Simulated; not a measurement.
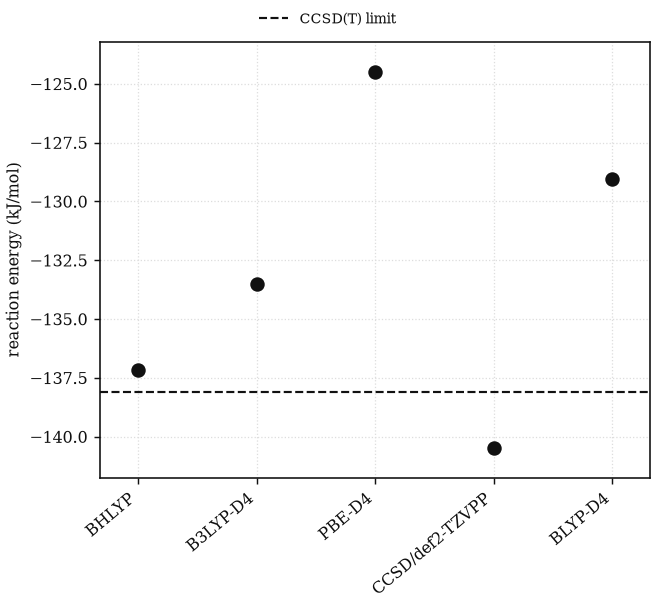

Electronic reaction energy of CH₃AlF₂ (F[CH2][AlH][F]) + SiNH₅ (N[SiH3]) → AlSiNH₅F ([F][AlH][NH][SiH3]) + CH₃F (CF) (SMILES in brackets) at several levels (functionals in def2-TZVPP unless a basis is named), isolated molecules at PBE0-D4 triple-zeta geometries, minima by their frequencies, no zero-point or thermal terms. The line is frozen-core CCSD(T) at the basis limit (MP2 extrapolated from triple and quadruple zeta, plus CCSD(T) less MP2 in a smaller set). No dispersion term is added to BHLYP. The distance of CCSD/def2-TZVPP to the limit includes basis error.

### What range do the values span, the line included?

From −140.5 kJ/mol (CCSD/def2-TZVPP) to −124.5 kJ/mol (PBE-D4).

### Give the values.

```
          level  kJ/mol  less CCSD(T) limit
          BHLYP  −137.2                 0.9
       B3LYP-D4  −133.5                 4.6
         PBE-D4  −124.5                13.6
CCSD/def2-TZVPP  −140.5                −2.4
        BLYP-D4  −129.1                 9.0
  CCSD(T) limit  −138.1                 0.0
```

Note: one conformer of each flexible molecule.
